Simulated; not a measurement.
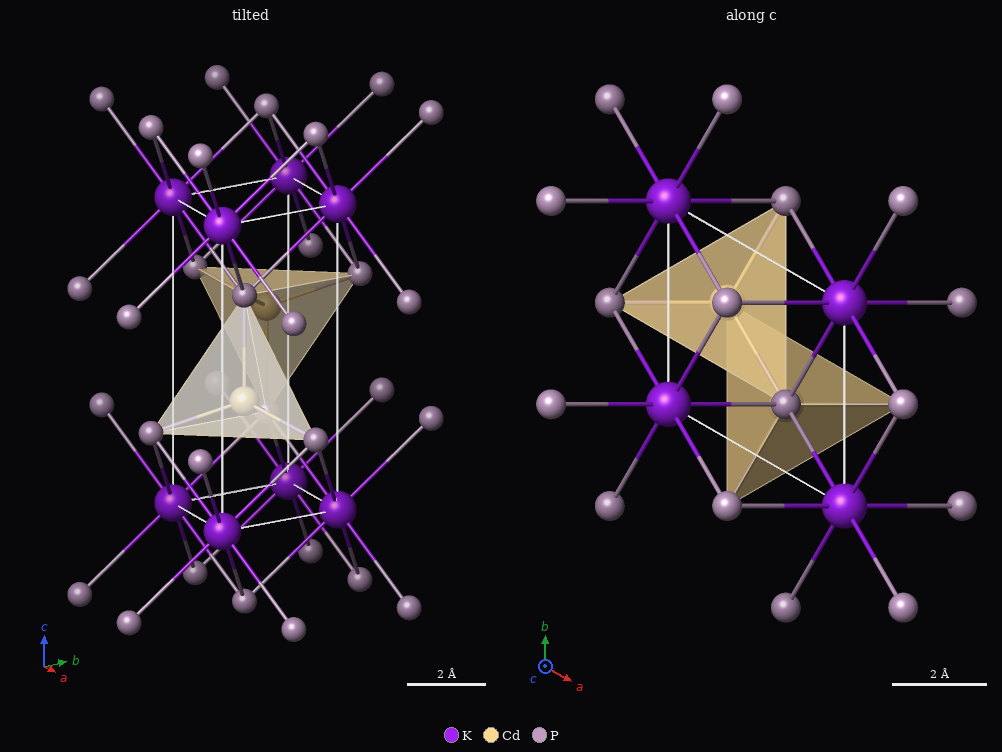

Polyhedral drawing of the structure, looking slightly off an axis and along the c axis. Lines trace the edges of the conventional unit cell. A few atoms beyond the faces are included.

KCd₂P₂, CaAl₂Si₂ type, space group P-3m1 (No. 164), a = 4.359 Å, b = 4.359 Å, c = 8.007 Å, α = 90.00°, β = 90.00°, γ = 120.00°. It derives from a structure type filled with these elements by a generator (whether the compound takes this form wasn't checked). Earlier steps of the study, as a rule a relaxation of our own, may have changed the cell and positions, so they can lie some per cent off the listed ones. The program was used for an electronic-structure calculation on it.

This one geometry was computed with an electronic-structure code (DFT, plane waves, PAW) at three levels of theory: PBE, r2SCAN and LDA.

Which level gives the highest pressure at this volume, and what does that say about its equilibrium volume?

Answer. Highest: PBE (0.0 GPa), which points to the largest equilibrium volume. Lowest, with the smallest volume: LDA (-4.2 GPa). Levels within 0.5 GPa of each other can't be told apart.

How does the band gap change with the level of theory?

Answer. All levels give a metal, though semilocal functionals underestimate gaps and can close a small one.

Collect the results in a table.

Answer.
| level | cutoff (eV) | k-mesh of the run's cell | gap (eV) | pressure (GPa) |
| --- | --- | --- | --- | --- |
| PBE | 420 | 12×12×6 | metal | 0.0 |
| r2SCAN | 500 | 12×12×6 | metal | -1.1 |
| LDA | 420 | 12×12×6 | metal | -4.2 |

Gaps are taken on the k-mesh, the band path or extra points of each run.

Wall time of the runs with 5 atoms in the input: PBE single point, 95 s; LDA single point, 97 s; r2SCAN single point, 2.5 min. They ran on one thread of Intel Xeon Platinum 8375C (Ice Lake). Launch command: `dft run input.yaml --threads 1 --pin off --max-ram 3072MiB --backend cpu --events-out ev --progress --plain --runs-dir out`. This isn't a like-for-like benchmark. The hosts were shared, so the times are rough. The program was a development build.
